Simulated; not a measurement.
System: ZnC₂, space group I4/mmm (No. 139) (cell built by us, not taken from a database).

Starting cell:
```
CELL_PARAMETERS angstrom
-1.70760 1.70760 2.50866
1.70760 -1.70760 2.50866
1.70760 1.70760 -2.50866
ATOMIC_POSITIONS crystal
Zn 0.00000 0.00000 0.00000
C 0.62323 0.62323 0.00000
C 0.37677 0.37677 0.00000
```

Calculation: Born effective charges by linear response at the zone centre, in units of the proton charge, Cartesian axes of the given cell; plane waves with PAW datasets. Level: LDA, no spin polarisation.

wave cutoff 420 eV; k mesh 8×8×8; occupations fixed; pressure 20 GPa.

Describe the result: the mean Born effective charge of each atom. The cases: Zn; C 1; C 2.

The largest in size is that of Zn, 2.28 e, and the charges add up to 0.00 e. Zn is the most anisotropic: its diagonal components run from 1.32 to 2.76 e.

| atom | mean Born effective charge (e) | Born charge xx (e) | Born charge zz (e) |
| --- | --- | --- | --- |
| Zn | 2.28 | 2.763 | 1.316 |
| C 1 | −1.14 | −1.382 | −0.658 |
| C 2 | −1.14 | −1.382 | −0.658 |

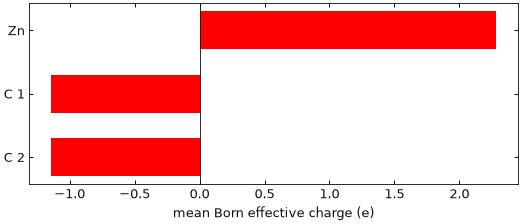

Note: coarse k mesh; relaxed tensor left out for unstable modes.

Time and hardware: the LDA phonon run behind this took 72 s of wall time on one thread (processor not recorded). The program was a development build.
